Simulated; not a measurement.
# Sr3BiN: a trial structure relaxed

Where does Sr3BiN go from the start given, tetragonal perovskite type (P4mm, No. 99)?

Computed with an electronic-structure code (DFT PBE, scalar-relativistic, plane waves, PAW, unless a step's input says otherwise).

### Step 1. The starting structure

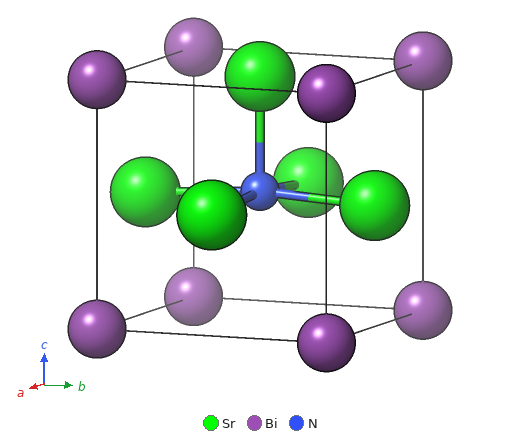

The starting structure, seen slightly off an axis (strontium green, bismuth purple, nitrogen blue). Atoms on the faces are drawn again on the opposite ones.

As a file:

```xyz
5
Lattice="5.0851 0.0000 0.0000 0.0000 5.0851 0.0000 0.0000 0.0000 5.1488" Properties=species:S:1:pos:R:3 pbc="T T T"
Sr    2.5425    2.5425    5.0201
Sr    0.0000    2.5425    2.4972
Sr    2.5425    0.0000    2.4972
Bi    0.0000    0.0000    0.0000
N     2.5425    2.5425    2.6516
```

### Step 2. Quick check of gap, pressure and forces

input.yaml reads:

```yaml
crystal:
  lattice:
    - [5.0850701475, 0.0, 0.0]
    - [0.0, 5.0850701475, 0.0]
    - [0.0, 0.0, 5.148792831]
  atoms:
    - { symbol: Sr, position: [0.5, 0.5, 0.975] }
    - { symbol: Sr, position: [0.0, 0.5, 0.485] }
    - { symbol: Sr, position: [0.5, 0.0, 0.485] }
    - { symbol: Bi, position: [0.0, 0.0, 0.0] }
    - { symbol: "N", position: [0.5, 0.5, 0.515] }
basis:
  ecutwfc: 420
kpoints:
  mp_grid: { grid: [4, 4, 4] }
hamiltonian:
  xc: pbe
scf:
  occupations: { method: gaussian, width: 0.1 }
  lower_state_search: "off"
output:
  forces: true
  stress: true
  eigenvalues: true
```

Started as:

```
> dft run input.yaml --threads 1 --pin off --max-ram 2560MiB --backend cpu --events-out ev --progress --plain --runs-dir out
```

The program printed, shortened:

```text
[...]
SCF converged after 7 iterations
Free energy (F): -23417.351709 eV
[...]
E sigma→0 (E₀):  -23417.351512 eV
Entropy (-TS):   -0.000395 eV (-0.079 meV/atom)
Fermi energy:    9.697328 eV
[...]
--- Forces (eV/Å), atoms counted from 1 ---
  atom   1  Sr     0.00000000     0.00000000     0.67968291
  atom   2  Sr     0.00000000     0.00000000    -0.00463942
  atom   3  Sr     0.00000000     0.00000000    -0.00463942
  atom   4  Bi    -0.00000000     0.00000000    -0.11074991
  atom   5  N     -0.00000000     0.00000000    -0.55960504
[...]
--- Stress (GPa, compression-positive) ---
        4.502345       0.000000      -0.000000
        0.000000       4.502345       0.000000
        0.000000       0.000000       4.895171
  P = ⅓ Tr σ = 4.6333 GPa (46.333 kbar)
--- Band table (eV; the first three rows and the last of 18) ---
[...]
```

It took 4.5 s on 1 thread of Intel Xeon Platinum 8488C (Sapphire Rapids), shared host; peak memory 0.38 GiB.

The probe gives pressure 4.6 GPa, largest force 0.68 eV/Å, gap on this mesh 0.26 eV. Stress or forces are large, so a loose relaxation on a coarse mesh comes first.

### Step 3. Rough relaxation on the coarse mesh

Changes to input.yaml since step 2:

```diff
@@ -24 +24,6 @@
   eigenvalues: true
+relax:
+  adjacent_minimum: "off"
+  f_tol: 0.04
+  max_steps: 70
+  cell: { stress_tol: 0.4 }
```

Started as:

```
> dft run input.yaml --threads 1 --pin off --max-ram 2560MiB --backend cpu --events-out ev --progress --plain --runs-dir out
```

The program printed:

```text
Warning: RAYON_NUM_THREADS=1 ignored (pool sized by the plan → 1); use --threads N
Engine: dft, x86_64-unknown-linux-gnu
Pseudopotentials: kind: paw
Pseudopotential: Sr, paw, valence charge 10, recommended cutoff 420 eV (normal), Sr.paw
Pseudopotential: Bi, paw, valence charge 15, recommended cutoff 420 eV (normal), Bi.paw
Pseudopotential: N, paw, valence charge 5, recommended cutoff 420 eV (normal), N.paw
Functional definition: PBE
  parameter kappa = 0.804
  parameter beta = 0.06672455060314922
  exchange = pbe_x(kappa = kappa, mu = beta*pi^2/3)
  correlation = pbe_c(beta = beta)
Crystal: 5 atoms, lattice volume = 133.137 Å³
Basis set: ecut = 420 eV, 2577 PW (Γ), exchange–correlation on 72×72×72 points (8 copies of the dense FFT grid, shifted against one another)
Bands: 30, of which v1, the nominal top of the filled ones, is band 25 counted from 1 (24 counted from 0)
Symmetry: 8 space group operations
Space group: P4mm (ITA 99), of the structure as read, at distance tolerance 5.1e-5 Å
k-points: 18 of 64 (time reversal used)
Non-local potential: Sr, projectors of the file, l = 0: 3, l = 1: 2, l = 2: 2
Non-local potential: Bi, projectors of the file, l = 0: 2, l = 1: 2, l = 2: 2, l = 3: 2
Non-local potential: N, projectors of the file, l = 0: 2, l = 1: 2, l = 2: 1
PAW form: soft (Blöchl's): semilocal exchange-correlation on the pseudo side does not see the compensation charge
PAW one-centre angular grid: Sr, 110 points (default); XC on 64 Gauss nodes
PAW one-centre angular grid: Bi, 590 points (default); XC on 64 Gauss nodes
PAW one-centre angular grid: N, 110 points (default); XC on 64 Gauss nodes
Initial density: superposition of atomic densities (neutral atoms: chi_scale 0, normalization atom), corrected by the library's trained network
Initial wavefunctions: pseudopotential atomic-orbital guess
Functional: x = pbe(κ = 0.804, μ = 0.2195149727645171), c = pbe(β = 0.06672455060314922)
SCF iter   1: F=—  HF=-23417.352496 eV  |F-HF|=—  |Δ(HF+E_count)|=         —  Δρ=1.29e-3  dr2=3.79e-3  ethr=1.77e-3  ⟨swp⟩=8.7  Hψ=2917  notcnv=0
preconditioner: auto → Resta (q_TF=auto, 2.317 Å⁻¹)  ε∞=3.0  [insulator: Δε(μ)=0.275 eV  Ē_g=13.239 eV  σ=0.100 eV  W_gap=0.95  n_scr=26 (ndim 8)  ℏωp=18.8 eV  f_vac=0.000  D(μ)=0.07/eV (n_scr^D=0)  ε∞_Penn≈3.0]
SCF iter   2: F=—  HF=-23417.351927 eV  |F-HF|=—  |Δ(HF+E_count)|=   5.69e-4  Δρ=6.60e-4  dr2=1.08e-3  ethr=7.59e-6  ⟨swp⟩=2.9  Hψ=1329  notcnv=0
SCF iter   3: F=—  HF=-23417.351923 eV  |F-HF|=—  |Δ(HF+E_count)|=   3.87e-6  Δρ=5.40e-4  dr2=5.40e-4  ethr=2.15e-6  ⟨swp⟩=2.4  Hψ=910  notcnv=0  defer=2
SCF iter   4: F=—  HF=-23417.351820 eV  |F-HF|=—  |Δ(HF+E_count)|=   1.03e-4  Δρ=1.56e-4  dr2=3.36e-5  ethr=1.08e-6  ⟨swp⟩=2.0  Hψ=662  notcnv=0  defer=1
SCF iter   5: F=—  HF=-23417.351708 eV  |F-HF|=—  |Δ(HF+E_count)|=   1.11e-4  Δρ=6.69e-5  dr2=6.78e-6  ethr=6.72e-8  ⟨swp⟩=2.1  Hψ=684  notcnv=0  defer=1
SCF iter   6: F=—  HF=-23417.351709 eV  |F-HF|=—  |Δ(HF+E_count)|=   1.00e-6  Δρ=1.59e-5  dr2=3.46e-7  ethr=1.36e-8  ⟨swp⟩=3.0  Hψ=978  notcnv=0  defer=1
SCF iter   7: F=-23417.351709 eV  HF=-23417.351709 eV  |F-HF|=7.82e-9  |Δ(HF+E_count)|=   1.48e-7  Δρ=3.94e-6  dr2=2.01e-8  ethr=2.00e-10  ⟨swp⟩=10.4  Hψ=2807  notcnv=0
SCF 1 converged in 7 iterations: F = -23417.351709 eV  dr2 = 2.01e-8
relax step   1: F+E_penalty+E_count = -23417.35170945 eV  Δ(F+E_penalty+E_count) = +0.000e0 eV  max|allowed force component| = 6.797e-1 eV/Å  Δτ_max = 0.0000 Å  P = +4.633 GPa  Ω = 133.137 Å³  (7 SCF iters, dr2 threshold 1.00e-7 eV, accepted)
Crystal: 5 atoms, lattice volume = 152.313 Å³
Basis set: ecut = 420 eV, 2953 PW (Γ), exchange–correlation on 72×72×72 points (8 copies of the dense FFT grid, shifted against one another)
Initial density: handed on by an earlier stage of this run
Initial wavefunctions: those handed on with the density
iter 1 solved again at ethr=1.85e-3 eV; its pass at ethr=3.10e-3 eV (dr2=9.23e-1 eV) is discarded
SCF iter   1: F=—  HF=-23417.595519 eV  |F-HF|=—  |Δ(HF+E_count)|=         —  Δρ=1.70e-2  dr2=9.28e-1  ethr=1.85e-3  ⟨swp⟩=1.0  Hψ=3551  notcnv=0
preconditioner: auto → Kerker (q_TF=auto, 2.266 Å⁻¹)  [metal: Δε(μ)=0.031 eV  Ē_g=5.881 eV  σ=0.100 eV  W_gap=0.17  n_scr=26 (ndim 8)  ℏωp=12.0 eV  f_vac=0.000  D(μ)=0.74/eV (n_scr^D=0)]
SCF iter   2: F=—  HF=-23417.480598 eV  |F-HF|=—  |Δ(HF+E_count)|=   1.15e-1  Δρ=8.59e-3  dr2=1.46e-1  ethr=1.85e-3  ⟨swp⟩=2.7  Hψ=792  notcnv=0
preconditioner: auto → Resta (q_TF=auto, 2.266 Å⁻¹)  ε∞=2.8  [insulator: Δε(μ)=0.302 eV  Ē_g=13.139 eV  σ=0.100 eV  W_gap=0.97  n_scr=26 (ndim 8)  ℏωp=17.5 eV  f_vac=0.000  D(μ)=0.04/eV (n_scr^D=0)  ε∞_Penn≈2.8]
SCF iter   3: F=—  HF=-23417.444470 eV  |F-HF|=—  |Δ(HF+E_count)|=   3.61e-2  Δρ=2.31e-3  dr2=2.25e-2  ethr=2.93e-4  ⟨swp⟩=2.1  Hψ=854  notcnv=0  defer=4
SCF iter   4: F=—  HF=-23417.438979 eV  |F-HF|=—  |Δ(HF+E_count)|=   5.49e-3  Δρ=8.47e-4  dr2=2.65e-3  ethr=4.50e-5  ⟨swp⟩=2.0  Hψ=625  notcnv=0  defer=4
SCF iter   5: F=—  HF=-23417.438897 eV  |F-HF|=—  |Δ(HF+E_count)|=   8.16e-5  Δρ=2.30e-4  dr2=1.11e-4  ethr=5.30e-6  ⟨swp⟩=3.0  Hψ=874  notcnv=0  defer=4
SCF iter   6: F=—  HF=-23417.438796 eV  |F-HF|=—  |Δ(HF+E_count)|=   1.01e-4  Δρ=6.32e-5  dr2=1.17e-5  ethr=2.22e-7  ⟨swp⟩=2.0  Hψ=932  notcnv=0  defer=14
SCF iter   7: F=-23417.438795 eV  HF=-23417.438795 eV  |F-HF|=5.69e-8  |Δ(HF+E_count)|=   4.75e-7  Δρ=1.18e-5  dr2=3.10e-7  ethr=1.00e-9  ⟨swp⟩=10.5  Hψ=2977  notcnv=0
SCF 2 converged in 7 iterations: F = -23417.438795 eV  dr2 = 3.10e-7
relax step   2: F+E_penalty+E_count = -23417.43879528 eV  Δ(F+E_penalty+E_count) = -8.709e-2 eV  max|allowed force component| = 4.289e-1 eV/Å  Δτ_max = 0.0921 Å  P = -2.076 GPa  Ω = 152.313 Å³  energy of the carried Pulay correction = -8.582e-3 eV  (7 SCF iters, dr2 threshold 5.00e-7 eV, accepted)
Crystal: 5 atoms, lattice volume = 149.040 Å³
Basis set: ecut = 420 eV, 2945 PW (Γ), exchange–correlation on 72×72×72 points (8 copies of the dense FFT grid, shifted against one another)
iter 1 solved again at ethr=3.91e-4 eV; its pass at ethr=3.10e-3 eV (dr2=1.95e-1 eV) is discarded
SCF iter   1: F=—  HF=-23417.523245 eV  |F-HF|=—  |Δ(HF+E_count)|=         —  Δρ=9.01e-3  dr2=2.03e-1  ethr=3.91e-4  ⟨swp⟩=1.0  Hψ=3190  notcnv=0
preconditioner: auto → Resta (q_TF=auto, 2.274 Å⁻¹)  ε∞=2.8  [insulator: Δε(μ)=0.351 eV  Ē_g=13.187 eV  σ=0.100 eV  W_gap=0.99  n_scr=26 (ndim 8)  ℏωp=17.7 eV  f_vac=0.000  D(μ)=0.03/eV (n_scr^D=0)  ε∞_Penn≈2.8]
SCF iter   2: F=—  HF=-23417.471332 eV  |F-HF|=—  |Δ(HF+E_count)|=   5.19e-2  Δρ=4.25e-3  dr2=2.57e-2  ethr=3.91e-4  ⟨swp⟩=2.4  Hψ=861  notcnv=0  defer=1
SCF iter   3: F=—  HF=-23417.471240 eV  |F-HF|=—  |Δ(HF+E_count)|=   9.23e-5  Δρ=3.15e-3  dr2=1.98e-2  ethr=5.14e-5  ⟨swp⟩=2.6  Hψ=835  notcnv=0  defer=2
SCF iter   4: F=—  HF=-23417.468358 eV  |F-HF|=—  |Δ(HF+E_count)|=   2.88e-3  Δρ=9.55e-4  dr2=9.15e-4  ethr=3.95e-5  ⟨swp⟩=2.0  Hψ=695  notcnv=0  defer=1
SCF iter   5: F=—  HF=-23417.468632 eV  |F-HF|=—  |Δ(HF+E_count)|=   2.74e-4  Δρ=2.50e-4  dr2=9.76e-5  ethr=1.83e-6  ⟨swp⟩=2.0  Hψ=915  notcnv=0  defer=2
SCF iter   6: F=—  HF=-23417.468482 eV  |F-HF|=—  |Δ(HF+E_count)|=   1.49e-4  Δρ=9.74e-5  dr2=1.34e-5  ethr=1.95e-7  ⟨swp⟩=2.4  Hψ=863  notcnv=0  defer=2
SCF iter   7: F=—  HF=-23417.468482 eV  |F-HF|=—  |Δ(HF+E_count)|=   1.70e-7  Δρ=3.26e-5  dr2=2.13e-6  ethr=2.67e-8  ⟨swp⟩=2.1  Hψ=953  notcnv=0  defer=2
SCF iter   8: F=-23417.468481 eV  HF=-23417.468481 eV  |F-HF|=3.44e-8  |Δ(HF+E_count)|=   6.73e-7  Δρ=5.46e-6  dr2=6.14e-8  ethr=1.00e-9  ⟨swp⟩=9.9  Hψ=2760  notcnv=0
SCF 3 converged in 8 iterations: F = -23417.468481 eV  dr2 = 6.14e-8
relax step   3: F+E_penalty+E_count = -23417.46848120 eV  Δ(F+E_penalty+E_count) = -2.969e-2 eV  max|allowed force component| = 7.271e-1 eV/Å  Δτ_max = 0.1321 Å  P = -1.100 GPa  Ω = 149.040 Å³  energy of the carried Pulay correction = -7.199e-3 eV  (8 SCF iters, dr2 threshold 5.00e-7 eV, accepted)
[... 12 lines left out ...]
relax step   4: F+E_penalty+E_count = -23417.53913907 eV  Δ(F+E_penalty+E_count) = -7.066e-2 eV  max|allowed force component| = 1.676e-1 eV/Å  Δτ_max = 0.0816 Å  P = -0.049 GPa  Ω = 144.891 Å³  energy of the carried Pulay correction = -5.400e-3 eV  (7 SCF iters, dr2 threshold 5.00e-7 eV, accepted)
[... 10 lines left out ...]
relax step   5: F+E_penalty+E_count = -23417.54220106 eV  Δ(F+E_penalty+E_count) = -3.062e-3 eV  max|allowed force component| = 1.313e-1 eV/Å  Δτ_max = 0.0109 Å  P = +0.047 GPa  Ω = 144.500 Å³  energy of the carried Pulay correction = -5.228e-3 eV  (5 SCF iters, dr2 threshold 5.00e-7 eV, accepted)
[... 10 lines left out ...]
relax step   6: F+E_penalty+E_count = -23417.54849686 eV  Δ(F+E_penalty+E_count) = -6.296e-3 eV  max|allowed force component| = 3.871e-3 eV/Å  Δτ_max = 0.0454 Å  P = -0.000 GPa  Ω = 144.518 Å³  energy of the carried Pulay correction = -5.236e-3 eV  (6 SCF iters, dr2 threshold 5.00e-7 eV, accepted)
Initial wavefunctions: pseudopotential atomic-orbital guess (no wavefunctions were taken with the density)
iter 1 solved again at ethr=7.36e-7 eV; its pass at ethr=3.10e-3 eV (dr2=3.68e-4 eV) is discarded
SCF iter   1: F=—  HF=-23417.554948 eV  |F-HF|=—  |Δ(HF+E_count)|=         —  Δρ=3.59e-4  dr2=2.05e-5  ethr=7.36e-7  ⟨swp⟩=3.6  Hψ=4413  notcnv=0
preconditioner: auto → Resta (q_TF=auto, 2.286 Å⁻¹)  ε∞=2.9  [insulator: Δε(μ)=0.294 eV  Ē_g=13.187 eV  σ=0.100 eV  W_gap=0.96  n_scr=26 (ndim 8)  ℏωp=18.0 eV  f_vac=0.000  D(μ)=0.10/eV (n_scr^D=0)  ε∞_Penn≈2.9]
SCF iter   2: F=—  HF=-23417.555897 eV  |F-HF|=—  |Δ(HF+E_count)|=   9.49e-4  Δρ=1.89e-4  dr2=1.52e-5  ethr=4.09e-8  ⟨swp⟩=2.4  Hψ=905  notcnv=0
SCF iter   3: F=—  HF=-23417.556096 eV  |F-HF|=—  |Δ(HF+E_count)|=   2.00e-4  Δρ=1.14e-4  dr2=1.68e-6  ethr=3.03e-8  ⟨swp⟩=2.0  Hψ=681  notcnv=0
SCF iter   4: F=—  HF=-23417.556221 eV  |F-HF|=—  |Δ(HF+E_count)|=   1.25e-4  Δρ=4.32e-5  dr2=2.76e-7  ethr=3.36e-9  ⟨swp⟩=2.0  Hψ=681  notcnv=0
SCF iter   5: F=—  HF=-23417.556240 eV  |F-HF|=—  |Δ(HF+E_count)|=   1.92e-5  Δρ=8.30e-6  dr2=1.24e-8  ethr=5.52e-10  ⟨swp⟩=2.0  Hψ=681  notcnv=0
SCF iter   6: F=-23417.556241 eV  HF=-23417.556241 eV  |F-HF|=5.44e-9  |Δ(HF+E_count)|=   6.92e-7  Δρ=7.74e-7  dr2=1.44e-10  ethr=6.40e-12  ⟨swp⟩=6.3  Hψ=2278  notcnv=0
SCF 7 converged in 6 iterations: F = -23417.556241 eV  dr2 = 1.44e-10
relax step   7: F+E_penalty+E_count = -23417.55624115 eV  Δ(F+E_penalty+E_count) = -7.744e-3 eV  max|allowed force component| = 3.908e-3 eV/Å  Δτ_max = 0.0000 Å  P = +0.069 GPa  Ω = 144.518 Å³  stress off target by 8.23e-2 GPa  SCF on the basis re-selected at this cell (its energy is not comparable with the rows above)  (6 SCF iters)
basis re-selected at this cell: Δ(F+E_penalty+E_count) = -7.744e-3 eV, ΔP = +0.069 GPa vs the last step (what re-selecting the basis moved, of the pressure what is left beyond the Pulay correction that the steps carried, after the strain that the cell walked since its last selection, with what the two solves' SCF thresholds leave and, on support functions, any second-order correction that the steps lacked; it is no measure of the basis error at this ecutwfc). This SCF's stress stands 8.23e-2 GPa from its target on what of the cell is left free (relax.cell.stress_tol is 4.00e-1 GPa) and its largest allowed force component is 3.91e-3 eV/Å (relax.f_tol is 4.00e-2 eV/Å): within both
SCF converged after 6 iterations
Free energy (F): -23417.556241 eV
Harris-Foulkes:  -23417.556241 eV  (|F-HF|=5.44e-9)
Internal energy: -23417.555733 eV  (E = F + TS)
E sigma→0 (E₀):  -23417.555987 eV
Entropy (-TS):   -0.000508 eV (-0.102 meV/atom)
Fermi energy:    8.830121 eV
--- Per-component energies (eV) ---
  E_band       = -364.784259
  E_kinetic    = 1168.931802
  E_local      = -3681.677613  (includes V_loc(G=0)·N_el)
  E_nonlocal   = 1209.017052
  E_hartree    = 1036.918676
  E_xc         = -731.827695
  E_vxc        = -707.761935  (∫ρ·V_xc dr)
  E_paw        = -18874.587957  (= ΣΔE_a)
  E_vpaw       = -427.130253  (= ΣTr[D̂ρ^β])
  E_aug_tail   = -0.000359  (compensation charges beyond the density's cutoff)
  E_ewald      = -3544.329639
  E_smearing   = -0.000508  (= −TS)
  E_closure    = 0.000000  (closes the sum)
  Σ components = -23417.556241   (vs F -23417.556241, Δ=0.00e0)
--- Forces (eV/Å), atoms counted from 1 ---
  atom   1  Sr    -0.00000000    -0.00000000     0.00308215
  atom   2  Sr    -0.00000000    -0.00000000     0.00180385
  atom   3  Sr     0.00000000     0.00000000     0.00180385
  atom   4  Bi     0.00000000     0.00000000    -0.00278164
  atom   5  N      0.00000000     0.00000000    -0.00390747
  max |Σ_I F_I| component: 7.45e-7 eV/Å
--- Stress (GPa, compression-positive) ---
        0.062427      -0.000000      -0.000000
       -0.000000       0.062427       0.000000
       -0.000000       0.000000       0.082256
  P = ⅓ Tr σ = 0.0690 GPa (0.690 kbar)
--- Band table (eV; the first three rows and the last of 18) ---
  k-point 0: bands = ["-26.4566", "-26.3648", "-26.3640", "-13.1293", "-13.1293", "-13.1293", "-13.1246", "-13.1245", "-8.7694", "-8.7693", "-8.7693", "-8.5252", "-8.5246", "-8.5246", "-8.1528", "-8.1528", "-8.1520", "-3.1743", "-1.4653", "7.7454", "7.7454", "7.7471", "8.6775", "8.6775", "8.6786", "8.9706", "8.9716", "9.0526", "10.0634", "10.0643"]
  k-point 1: bands = ["-26.4449", "-26.3755", "-26.3647", "-13.1303", "-13.1303", "-13.1293", "-13.1253", "-13.1236", "-8.7325", "-8.7269", "-8.7269", "-8.5402", "-8.5402", "-8.5306", "-8.2745", "-8.1797", "-8.1797", "-2.9560", "-1.3632", "6.4666", "7.5899", "7.6079", "7.6079", "8.2557", "8.2557", "9.4322", "9.5313", "10.2803", "11.0751", "11.0953"]
  k-point 2: bands = ["-26.4262", "-26.3940", "-26.3646", "-13.1312", "-13.1312", "-13.1293", "-13.1260", "-13.1227", "-8.6626", "-8.6626", "-8.6608", "-8.5768", "-8.5768", "-8.5359", "-8.4278", "-8.2077", "-8.2077", "-2.7313", "-1.2556", "5.7527", "6.9522", "7.4568", "7.4568", "8.0493", "8.0493", "10.1512", "10.3101", "10.6251", "11.5086", "11.8644"]
  k-point 17: bands = ["-26.3945", "-26.3945", "-26.3934", "-13.1295", "-13.1295", "-13.1295", "-13.1221", "-13.1220", "-9.0727", "-8.8130", "-8.8129", "-8.8129", "-8.3576", "-8.3570", "-8.3570", "-8.0340", "-8.0328", "-2.0016", "-1.2631", "6.3710", "6.3710", "6.3713", "7.1119", "7.1122", "7.1122", "10.5423", "10.5444", "10.5444", "11.5221", "12.0962"]
--- Relaxed structure (6 steps of the walk, 6 accepted, 1 SCFs on fresh bases) ---
  F+E_penalty+E_count = -23417.55624115 eV   max|allowed force component| = 3.908e-3 eV/Å   (the final SCF, on the basis selected at the relaxed cell)
  cell:  # Å, volume = 144.5176 Å³
    - [5.24822182844902, 4.7948792103667097e-35, -1.2178993194331443e-32]
    - [4.7948792103667097e-35, 5.24822182844902, 0.0]
    - [-1.233161215654037e-32, 0.0, 5.2468208063423845]
  atoms:
    - { symbol: Sr, position: [0.49999999999999994, 0.49999999999999994, 0.9917683743870208] }
    - { symbol: Sr, position: [1.189250069313015e-33, 0.49999999999999994, 0.49182679686918346] }
    - { symbol: Sr, position: [0.49999999999999994, 6.681911775230489e-52, 0.49182679686918346] }
    - { symbol: Bi, position: [2.6133202160063076e-34, 2.2520564453922627e-85, -0.007710776001846505] }
    - { symbol: N, position: [0.49999999999999994, 0.49999999999999994, 0.49228880787645823] }
```

Run time: 36 s. Hardware: 1 thread of Intel Xeon Platinum 8488C (Sapphire Rapids), shared host; peak memory 0.41 GiB.

Step by step:

| step | E - E(step 1) (eV/cell) | largest force component (eV/Å) | pressure (GPa) | volume (Å³) |
| --- | --- | --- | --- | --- |
| 1 | 0.0000 | 0.6797 | 4.63 | 133.14 |
| 2 | -0.0871 | 0.4289 | -2.08 | 152.31 |
| 3 | -0.1168 | 0.7271 | -1.10 | 149.04 |
| 4 | -0.1874 | 0.1676 | -0.05 | 144.89 |
| 5 | -0.1905 | 0.1313 | 0.05 | 144.50 |
| 6 | -0.1968 | 0.0039 | 0.00 | 144.52 |
| 7 | -0.2045 | 0.0039 | 0.07 | 144.52 |

Step 1 is the start. Step 7 repeats the geometry before it on a plane-wave basis chosen anew for that cell, so its energy need not be comparable with the rows above.

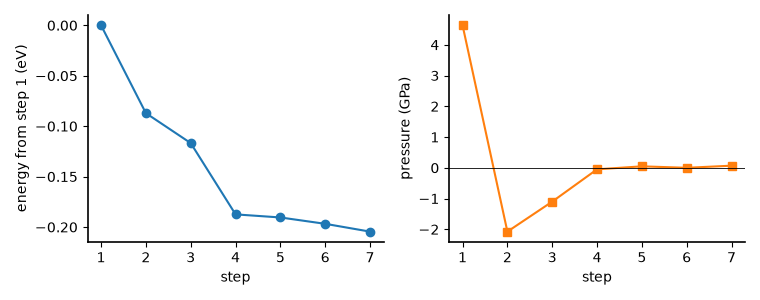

Energy and pressure along the relaxation.

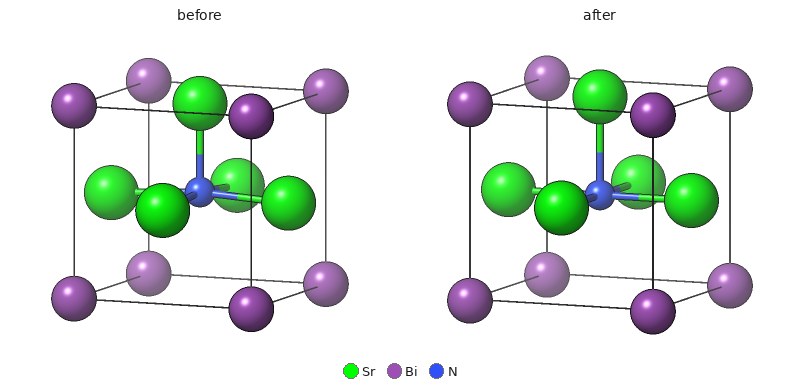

The structure before (left) and after (right) the relaxation, drawn at the same scale.

|  | before | after | change |
| --- | --- | --- | --- |
| a (Å) | 5.085 | 5.248 | +3.2 % |
| b (Å) | 5.085 | 5.248 | +3.2 % |
| c (Å) | 5.149 | 5.247 | +1.9 % |
| volume (Å³/atom) | 26.63 | 28.90 | +8.5 % |
| shortest distance (Å) | 2.368 | 2.621 | +10.6 % |
| space group (0.01 Å) | P4mm | Pm-3m | changed |

Forces and stress were held to the start's 8 operations: a distortion of lower symmetry was not tested.

(Part 1 of 2 ends here.)
